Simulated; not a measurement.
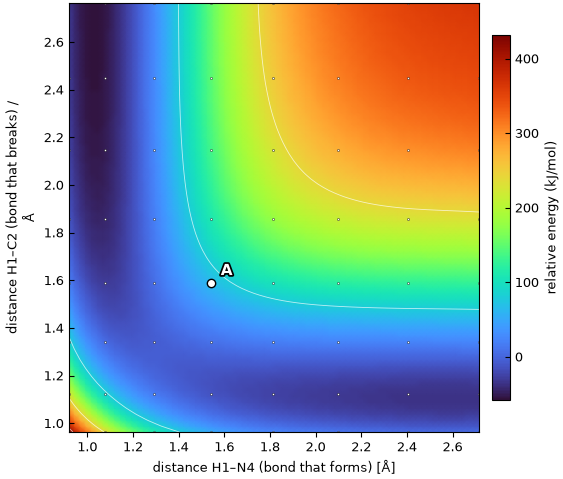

The reacting system CH5FN (fragments CH₃F + H₂N where the first distance is long, H₃N + CH₂F where the second is long), spin multiplicity 2. Coordinates scanned: (1) distance H1–N4 (bond that forms); (2) distance H1–C2 (bond that breaks). Relaxed at each point: all other coordinates. The scan uses an 8 × 8 grid. Points are written as (first, second). All energies are given in kJ/mol relative to a guessed transition structure relaxed with its forming and breaking bonds held. In part of the range the unrestricted reference is strongly spin-contaminated. The calculation used UKS r2SCAN-D4/def2-SVP.

In the figure: a smooth colour map with a few white contour lines, dots at the grid points, the point A. Between grid points the surface is interpolated.

> Which way does the force act at A, and how strong is it?

A, at (1.542 Å, 1.587 Å), is not a stationary point. The computed force is 193 kJ/mol for each Å towards smaller values of the first coordinate and 220 kJ/mol for each Å towards smaller values of the second coordinate.

Timing: the run behind this (8 atoms in its input) took 36 min of wall time on one thread of Arm Neoverse V2. Command: `dft run input.yaml --threads 1 --pin off --max-ram 2560MiB --backend cpu --events-out ev --progress --plain --runs-dir out`. The host was shared, so the time is rough. The program was a development build.
